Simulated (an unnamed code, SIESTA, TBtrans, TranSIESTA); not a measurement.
# Green-function transport: two Al(100) faces with their outer planes 4.4 Å apart

Aim: how much does the transmission of two Al(100) faces with their outer planes 4.4 Å apart hang on the level of theory, and what does each level cost? The current runs along the third cell vector; the first and last atoms are layers of the leads.

Calculated with SIESTA 5.4.2, TranSIESTA 5.4.2, TBtrans 5.4.2 and the unnamed code; PBE, numerical atomic orbitals (DZP), PseudoDojo norm-conserving files converted to PSML; other levels are named step by step, in the first sound run; inputs show where later runs differ.

### 1. The starting structure

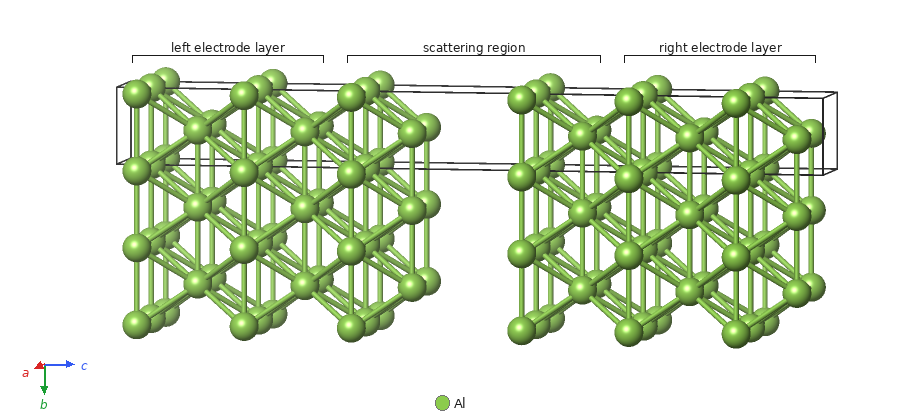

Start, viewed from the side, with the c axis across the page; aluminium green. 2×3×1 cells are drawn. Some periodic images of atoms are drawn too.

The cell holds 12 atoms: 12 Al. Cell: a = 2.857 Å, b = 2.857 Å, c = 26.620 Å, α = 90.0°, β = 90.0°, γ = 90.0°. Regions: left electrode layer, 4 atoms (4 Al); scattering region, 4 atoms (4 Al); right electrode layer, 4 atoms (4 Al). The structure's axis is c.

As a file:

```xyz
12
Lattice="2.8567 0.0000 0.0000 0.0000 2.8567 0.0000 0.0000 0.0000 26.6200" Properties=species:S:1:pos:R:3 pbc="T T T"
Al    0.0000    0.0000    1.0100
Al    1.4284    1.4284    3.0300
Al    0.0000    0.0000    5.0500
Al    1.4284    1.4284    7.0700
Al    0.0000    0.0000    9.0900
Al    1.4284    1.4284   11.1100
Al    0.0000    0.0000   15.5100
Al    1.4284    1.4284   17.5300
Al    0.0000    0.0000   19.5500
Al    1.4284    1.4284   21.5700
Al    0.0000    0.0000   23.5900
Al    1.4284    1.4284   25.6100
```

### 2. One principal layer of the lead

The half-infinite leads enter through self-energies, which come from the Hamiltonian of one bulk principal layer. This run also gives the lead's Fermi level, to which the junction is matched.

Input file ELEC.fdf:

```
SystemLabel ELEC
NumberOfAtoms 4
NumberOfSpecies 1
%block ChemicalSpeciesLabel
  1 13 Al
%endblock ChemicalSpeciesLabel
LatticeConstant 1.0 Ang
%block LatticeVectors
  2.856711 0.000000 0.000000
  0.000000 2.856711 0.000000
  0.000000 0.000000 8.080000
%endblock LatticeVectors
AtomicCoordinatesFormat Ang
%block AtomicCoordinatesAndAtomicSpecies
  0.000000 0.000000 1.010000 1
  1.428356 1.428356 3.030000 1
  0.000000 0.000000 5.050000 1
  1.428356 1.428356 7.070000 1
%endblock AtomicCoordinatesAndAtomicSpecies
XC.Functional GGA
XC.Authors PBE
PAO.BasisSize DZP
PAO.EnergyShift 0.01 Ry
PAO.SplitNorm 0.15
Mesh.Cutoff 250 Ry
ElectronicTemperature 300 K
Spin non-polarized
MaxSCFIterations 200
SCF.MustConverge true
SCF.DM.Tolerance 0.0001
SCF.H.Tolerance 0.001 eV
SCF.Mixer.Method Pulay
SCF.Mixer.Weight 0.05
SCF.Mixer.History 10
WriteMullikenPop 1
%block kgrid.MonkhorstPack
  10 0 0 0.0
  0 10 0 0.0
  0 0 12 0.0
%endblock kgrid.MonkhorstPack
Diag.ParallelOverK true
TS.HS.Save true
TS.DE.Save true
```

Launch:

```
$ OMP_NUM_THREADS=1 mpirun -n 4 siesta ELEC.fdf > dzp.lead.out
```

Log:

```text
[set-up: chosen lines alone; mixer, timer, moment and ruler lines and repeats of a warning are left out throughout]
                           *  WELCOME TO SIESTA  *
reinit: Reading from file ELEC.fdf
reinit: System Label: ELEC
%block PAO.Basis                 # Define Basis set
# WARNING: This information might be incomplete!
Al                    2                    # Species label, number of l-shells
 n=3   0   2                         # n, l, Nzeta
   6.130      4.449
   1.000      1.000
 n=3   1   2 P   1                   # n, l, Nzeta, Polarization, NzetaPol
   7.969      5.883
   1.000      1.000
%endblock PAO.Basis
siesta: System type = bulk
initatomlists: Number of atoms, orbitals, and projectors:      4    52    72
redata: Spin configuration                          = none
redata: Mesh Cutoff                                 =   250.0000 Ry
redata: Max. number of SCF Iter                     =      200
Total number of electrons:    12.000000
siesta: k-grid: Number of k-points = 660
Attempting to read DM from file... Failed...
InitMesh: MESH = 30 x 30 x 80 = 72000
InitMesh: Mesh cutoff (required, used) =   250.000   270.931 Ry
[...]
iscf     Eharris(eV)        E_KS(eV)     FreeEng(eV)     dDmax    Ef(eV) dHmax(eV)
   scf:    1     -240.429812     -251.893114     -251.897627  1.646867 -4.570558  0.068343
   scf:    2     -251.894039     -251.893577     -251.898092  0.001807 -4.572308  0.064738
   scf:    3     -251.901443     -251.897611     -251.902203  0.030882 -4.604114  0.000790
   scf:    4     -251.897614     -251.897613     -251.902203  0.000224 -4.603990  0.000418
   scf:    5     -251.897614     -251.897613     -251.902203  0.000101 -4.604233  0.000007
   scf:    6     -251.897613     -251.897613     -251.902203  0.000003 -4.604231  0.000002
SCF Convergence by DM+H criterion
max |DM_out - DM_in|         :     0.0000027960
max |H_out - H_in|      (eV) :     0.0000015354
SCF cycle converged after 6 iterations
[...]
siesta: E_KS(eV) =             -251.8976
[...]
Max    0.000001    constrained
[...]
siesta: Final energy (eV):
siesta:  Band Struct. =    -109.377197
siesta:       Kinetic =      92.431934
siesta:       Hartree =       0.375795
siesta:         Edftu =       0.000000
siesta:       Eso     =       0.000000
siesta:    Ext. field =       0.000000
siesta:         Exch. =    -100.568926
siesta:         Corr. =     -17.313047
siesta:     Bulk bias =       0.000000
siesta:   Exch.-corr. =    -117.881973
siesta:  Ion-electron =     -84.500620
siesta:       Ion-ion =    -142.322750
siesta:       Ekinion =       0.000000
siesta: D3 dispersion =       0.000000
siesta:         Total =    -251.897613
siesta:         Fermi =      -4.604231
[...]
WARNING: BASIS_ENTHALPY and BASIS_HARRIS_ENTHALPY files are deprecated. They will be removed in future releases.
[...]
Mulliken Atomic Populations:
Atom #   charge [q] valence [e]  Species
     1    -0.000000    3.000000  Al
     2     0.000000    3.000000  Al
     3    -0.000000    3.000000  Al
     4     0.000000    3.000000  Al
--------------------
 Total     0.000000
[...]
Job completed
Job completed
```

It took 12 s on 4 MPI ranks of Arm Neoverse V2, shared host; peak memory 0.73 GiB.

Numbers from this step:

```yaml
free_energy: -251.9022 eV
fermi_energy: -4.604 eV
orbitals: 52
largest_coupling_past_the_next_principal_layer: 0 eV
```

SIESTA lists orbital radii in bohr. The longest on the lead's atoms, 7.97 bohr, is 4.22 Å, so two such orbitals overlap up to 8.43 Å; the nearest atoms of layers two apart are 10.30 Å apart. The projectors of the pseudopotentials let the Hamiltonian reach a little farther than the overlap.

The open system couples each principal layer to its neighbours alone. The stored Hamiltonian has no element past the next layer.

### 3. The junction at zero bias, case PBE, DZP

This step: PBE, numerical atomic orbitals (DZP), PseudoDojo norm-conserving files converted to PSML; open system by non-equilibrium Green functions (TranSIESTA 5.4.2).

The scattering region is made self-consistent with the leads attached; the density comes from a contour in the complex plane, and the charge is free to flow in or out.

Input file DEV.fdf:

```
SystemLabel DEV
NumberOfAtoms 12
NumberOfSpecies 1
%block ChemicalSpeciesLabel
  1 13 Al
%endblock ChemicalSpeciesLabel
LatticeConstant 1.0 Ang
%block LatticeVectors
  2.856711 0.000000 0.000000
  0.000000 2.856711 0.000000
  0.000000 0.000000 26.620000
%endblock LatticeVectors
AtomicCoordinatesFormat Ang
%block AtomicCoordinatesAndAtomicSpecies
  0.000000 0.000000 1.010000 1
  1.428356 1.428356 3.030000 1
  0.000000 0.000000 5.050000 1
  1.428356 1.428356 7.070000 1
  0.000000 0.000000 9.090000 1
  1.428356 1.428356 11.110000 1
  0.000000 0.000000 15.510000 1
  1.428356 1.428356 17.530000 1
  0.000000 0.000000 19.550000 1
  1.428356 1.428356 21.570000 1
  0.000000 0.000000 23.590000 1
  1.428356 1.428356 25.610000 1
%endblock AtomicCoordinatesAndAtomicSpecies
XC.Functional GGA
XC.Authors PBE
PAO.BasisSize DZP
PAO.EnergyShift 0.01 Ry
PAO.SplitNorm 0.15
Mesh.Cutoff 250 Ry
ElectronicTemperature 300 K
Spin non-polarized
MaxSCFIterations 200
SCF.MustConverge true
SCF.DM.Tolerance 0.002
SCF.H.Tolerance 0.03 eV
TS.SCF.DM.Tolerance 0.0001
TS.SCF.H.Tolerance 2.205e-04 Ry
SCF.Mixer.Method Pulay
SCF.Mixer.Weight 0.05
SCF.Mixer.History 10
WriteMullikenPop 1
%block kgrid.MonkhorstPack
  10 0 0 0.0
  0 10 0 0.0
  0 0 2 0.0
%endblock kgrid.MonkhorstPack
%block TS.Elecs
  Left
  Right
%endblock TS.Elecs
%block TS.Elec.Left
  HS ELEC.TSHS
  DM-init bulk
  chemical-potential Left
  semi-inf-direction -A3
  electrode-position 1
  bulk true
  Eta 0.0001 eV
  Out-of-core true
  tbt.Out-of-core false
%endblock TS.Elec.Left
%block TS.Elec.Right
  HS ELEC.TSHS
  DM-init bulk
  chemical-potential Right
  semi-inf-direction +A3
  electrode-position end -1
  bulk true
  Eta 0.0001 eV
  Out-of-core true
  tbt.Out-of-core false
%endblock TS.Elec.Right
%block TS.ChemPots
  Left
  Right
%endblock TS.ChemPots
%block TS.ChemPot.Left
  mu V/2
  contour.eq
    begin
      C-Left
      T-Left
    end
%endblock TS.ChemPot.Left
%block TS.Contour.C-Left
  part circle
  from -30.0 eV + V/2 to -10 kT + V/2
  points 25
  method g-legendre
%endblock TS.Contour.C-Left
%block TS.Contour.T-Left
  part tail
  from prev to inf
  points 10
  method g-fermi
%endblock TS.Contour.T-Left
%block TS.ChemPot.Right
  mu -V/2
  contour.eq
    begin
      C-Right
      T-Right
    end
%endblock TS.ChemPot.Right
%block TS.Contour.C-Right
  part circle
  from -30.0 eV - V/2 to -10 kT - V/2
  points 25
  method g-legendre
%endblock TS.Contour.C-Right
%block TS.Contour.T-Right
  part tail
  from prev to inf
  points 10
  method g-fermi
%endblock TS.Contour.T-Right
TS.Elecs.Neglect.Principal true
TS.Contours.Eq.Pole 2.5 eV
%block TS.Contours.nEq
  neq
%endblock TS.Contours.nEq
%block TS.Contour.nEq.neq
  part line
  from -|V|/2 - 5 kT to |V|/2 + 5 kT
  delta 0.02 eV
  method mid-rule
%endblock TS.Contour.nEq.neq
Diag.ParallelOverK true
SaveElectrostaticPotential true
DM.UseSaveDM true
SolutionMethod transiesta
TS.Voltage 0 eV
TS.SCF.dQ.Converge false
TS.Contours.nEq.Eta 0.005 eV
```

Launch:

```
$ OMP_NUM_THREADS=1 mpirun -n 4 siesta DEV.fdf > dzp.scf0.out
```

Log:

```text
[set-up: chosen lines alone; mixer, timer, moment and ruler lines and repeats of a warning are left out throughout]
                           *  WELCOME TO SIESTA  *
reinit: Reading from file DEV.fdf
reinit: System Label: DEV
# WARNING: This information might be incomplete!
siesta: System type = bulk
initatomlists: Number of atoms, orbitals, and projectors:     12   156   216
redata: Spin configuration                          = none
redata: Mesh Cutoff                                 =   250.0000 Ry
redata: Max. number of SCF Iter                     =      200
Total number of electrons:    36.000000
siesta: k-grid: Number of k-points = 116
Electrode: Left has very few k-points in the semi-infinite direction, at least 20 is recommended.
ts: Voltage                                         =    0.0000 Volts
ts: Electronic temperature                          =  300.000000 K
ts: Solution method                                 =    BTD
ts:           >> Electrodes <<
ts: >> Left
ts:   Semi-infinite direction for electrode         = negative wrt. E3
ts:   Chemical shift                                =    0.000000 eV
ts:   Electronic temperature                        =  300.000000 K
ts:   Bulk H, S in electrode region                 =    T
ts: >> Right
ts:   Semi-infinite direction for electrode         = positive wrt. E3
ts:   Chemical shift                                =    0.000000 eV
ts:   Electronic temperature                        =  300.000000 K
ts:   Bulk H, S in electrode region                 =    T
ts:            >> Residual contour <<
ts:    Number of poles                              =   16
ts:          >> Equilibrium contour <<
 Left principal cell is perfect!
 Right principal cell is perfect!
Attempting to read DM, EDM from TSDE file... Failed...
Attempting to read DM from file... Failed...
transiesta: Initialization run using siesta
InitMesh: MESH = 30 x 30 x 256 = 230400
InitMesh: Mesh cutoff (required, used) =   250.000   255.603 Ry
[...]
iscf     Eharris(eV)        E_KS(eV)     FreeEng(eV)     dDmax    Ef(eV) dHmax(eV)
   scf:    1     -718.278765     -752.944269     -752.958716  1.646262 -4.500634 18.339986
   scf:    2     -708.337359     -742.092586     -742.106437  0.042209 -4.934867 51.299496
   scf:    3     -756.835908     -754.636335     -754.649768  0.024057 -4.593459  4.364800
   scf:    4     -754.755079     -754.749378     -754.762834  0.003544 -4.575042  0.496453
   scf:    5     -754.768250     -754.770097     -754.783241  0.009678 -4.651192  0.856752
   scf:    6     -754.760612     -754.771732     -754.785011  0.001791 -4.630442  0.858218
   scf:    7     -753.705272     -754.398460     -754.411886  0.022602 -4.615796  9.211462
   scf:    8     -754.777693     -754.778169     -754.791353  0.009846 -4.784558  0.392171
   scf:    9     -754.580902     -754.705465     -754.718961  0.002480 -4.838202  3.421111
   scf:   10     -754.716175     -754.710869     -754.724351  0.000143 -4.836370  3.291710
   scf:   11     -754.620069     -754.754040     -754.767006  0.008428 -4.779691  2.435919
   scf:   12     -754.786665     -754.772639     -754.785600  0.000586 -4.794077  1.455126
   scf:   13     -754.780524     -754.782949     -754.795948  0.001217 -4.816736  0.159056
   scf:   14     -754.783104     -754.783097     -754.796087  0.000115 -4.814452  0.003174
SCF Convergence by DM+H criterion
max |DM_out - DM_in|         :     0.0001149518
max |H_out - H_in|      (eV) :     0.0031742192
SCF cycle converged after 14 iterations
[...]
*  WELCOME TO TRANSIESTA  *
[...]
transiesta: Initializing bulk DM in electrodes.
[...]
transiesta: Charge distribution, target =     36.00000
Total charge                  [Q]  :     36.02273
Device                        [D]  :     10.97492
Left                          [E1] :    10.80460
Left                 / device [C1] :     1.12160
Right                         [E2] :    10.80460
Right                / device [C2] :     1.12160
Other                         [O]  :      1.19540
Excess charge                [dQ]  :  2.27286E-02
ts-q:         D        E1        C1        E2        C2         dQ
ts-q:    11.386    10.805     1.298    10.805     1.299  0.787E+00
[...]
iscf     Eharris(eV)        E_KS(eV)     FreeEng(eV)     dDmax    Ef(eV) dHmax(eV)
ts-scf:    1    -1015.935100    -1018.201325    -1018.201325  0.068703 -4.814452 14.416189
ts-q:   111.012    10.805  -101.532    10.805  -101.734 -0.105E+03
ts-scf:    2   304690.323075    51317.183936    51317.183936 88.803723 -4.814452**********
ts-q:    11.408    10.805     0.745    10.805     0.755 -0.287E+00
ts-scf:    3    -1836.536391    -1005.111510    -1005.111510 88.789574 -4.814452  7.843284
ts-q:    11.350    10.805     1.165    10.805     1.126  0.446E+00
ts-scf:    4    -1018.210097    -1015.344681    -1015.344681  0.161721 -4.814452 11.833514
ts-q:    11.348    10.805     1.144    10.805     1.147  0.444E+00
[... further lines left out ...]
ts-q:    11.037    10.805     1.124    10.805     1.129  0.944E-01
ts-scf:   12    -1012.675922    -1012.957022    -1012.957022  0.013663 -4.814452  2.241367
ts-q:    11.059    10.805     1.118    10.805     1.124  0.106E+00
ts-scf:   13    -1013.071150    -1013.021859    -1013.021859  0.004801 -4.814452  2.734701
ts-q:    11.002    10.805     1.120    10.805     1.123  0.493E-01
ts-scf:   14    -1012.009118    -1012.517941    -1012.517941  0.011246 -4.814452  1.127977
ts-q:    10.989    10.805     1.115    10.805     1.116  0.237E-01
ts-scf:   15    -1011.963955    -1012.242477    -1012.242477  0.003996 -4.814452  0.514616
ts-q:    10.967    10.805     1.104    10.805     1.104 -0.206E-01
ts-scf:   16    -1011.237636    -1011.756021    -1011.756021  0.006089 -4.814452  0.414138
ts-q:    10.983    10.805     1.112    10.805     1.112  0.114E-01
ts-scf:   17    -1012.456033    -1012.106012    -1012.106012  0.003831 -4.814452  0.231097
ts-q:    10.975    10.805     1.109    10.805     1.109 -0.267E-02
ts-scf:   18    -1011.792145    -1011.951614    -1011.951614  0.001606 -4.814452  0.058923
ts-q:    10.976    10.805     1.110    10.805     1.110 -0.325E-04
ts-scf:   19    -1012.011156    -1011.981042    -1011.981042  0.000333 -4.814452  0.007802
ts-q:    10.975    10.805     1.109    10.805     1.109 -0.144E-02
ts-scf:   20    -1011.949705    -1011.965581    -1011.965581  0.000177 -4.814452  0.025926
ts-q:    10.976    10.805     1.109    10.805     1.110 -0.345E-03
ts-scf:   21    -1011.989006    -1011.977146    -1011.977146  0.000159 -4.814452  0.002077
ts-q:    10.976    10.805     1.109    10.805     1.109 -0.621E-03
ts-scf:   22    -1011.970562    -1011.973893    -1011.973893  0.000060 -4.814452  0.007843
ts-q:    10.976    10.805     1.110    10.805     1.110 -0.308E-03
ts-scf:   23    -1011.980581    -1011.977194    -1011.977194  0.000044 -4.814452  0.000554
SCF Convergence by DM+H criterion
max |DM_out - DM_in|         :     0.0000438568
max |H_out - H_in|      (eV) :     0.0005542447
     Q(TS) - Q(dev)          :    -0.0003084907
SCF cycle converged after 23 iterations
[...]
siesta: E_KS(eV) =             -754.6376
[...]
Max    0.279826    constrained
[...]
Max    0.279826    constrained
[...]
transiesta: Charge distribution, target =     36.00000
Total charge                  [Q]  :     35.99969
Device                        [D]  :     10.97604
Left                          [E1] :    10.80460
Left                 / device [C1] :     1.10953
Right                         [E2] :    10.80460
Right                / device [C2] :     1.10952
Other                         [O]  :      1.19540
Excess charge                [dQ]  : -3.08491E-04
[...]
siesta: Final energy (eV):
siesta:  Band Struct. =    -331.435506
siesta:       Kinetic =     272.701367
siesta:       Hartree =     229.704215
siesta:         Edftu =       0.000000
siesta:       Eso     =       0.000000
siesta:    Ext. field =       0.000000
siesta:         Exch. =    -299.607293
siesta:         Corr. =     -51.092099
siesta:     Bulk bias =       0.000000
siesta:   Exch.-corr. =    -350.699392
siesta:  Ion-electron =    -713.283114
siesta:       Ion-ion =    -193.060636
siesta:       Ekinion =       0.000000
siesta: D3 dispersion =       0.000000
siesta:         Total =    -754.637560
ts:         E-dN  =       0.000000
ts:     Band Stru =    -120.048475
ts:       Kinetic =      95.132011
ts:      Ion-elec =    -793.053391
ts:         Total =   -1011.977194
siesta:         Fermi =      -4.814452
siesta: Atomic forces (eV/Ang):
siesta:      1    0.000001    0.000001   -0.000121
siesta:      2   -0.000001   -0.000001    0.004203
siesta:      3    0.000001   -0.000001   -0.015440
siesta:      4   -0.000001   -0.000001   -0.233735
siesta:      5    0.000001    0.000003   -0.035017
siesta:      6   -0.000000   -0.000001    0.279826
siesta:      7    0.000001    0.000000   -0.279529
siesta:      8   -0.000001    0.000001    0.035170
siesta:      9    0.000001    0.000001    0.233766
siesta:     10   -0.000001   -0.000002    0.015322
siesta:     11    0.000001    0.000001   -0.004383
siesta:     12   -0.000001   -0.000001   -0.000062
siesta: ----------------------------------------
siesta:    Tot    0.000000    0.000000   -0.000000
[...]
WARNING: BASIS_ENTHALPY and BASIS_HARRIS_ENTHALPY files are deprecated. They will be removed in future releases.
[...]
Mulliken Atomic Populations:
Atom #   charge [q] valence [e]  Species
     1    -0.000000    3.000000  Al
     2    -0.000025    3.000025  Al
     3    -0.000215    3.000215  Al
     4     0.043175    2.956825  Al
     5     0.044691    2.955309  Al
     6    -0.087476    3.087476  Al
     7    -0.087479    3.087479  Al
     8     0.044701    2.955299  Al
     9     0.043176    2.956824  Al
    10    -0.000212    3.000212  Al
    11    -0.000026    3.000026  Al
    12     0.000000    3.000000  Al
--------------------
 Total     0.000308
[...]
Job completed
Job completed
```

It took 98 s on 4 MPI ranks; peak memory 0.94 GiB.

Numbers from this step:

```
orbitals                         : 156
excess charge of the open region : -3.08e-4 e
```

(Part 1 of 4 ends here.)

[Logs are printed without paths, hosts, clocks, repeated set-up lines and the standing remarks that a program may print on its own settings, such as how far it seeks lower states.]

[Hosts, paths, dates, database ids (printed as entryN), source tags and the programs' standing remarks are cut or masked in the printed files.]

[The hand estimate by Mott's formula is printed only where it lies within 25 % of the full integral.]
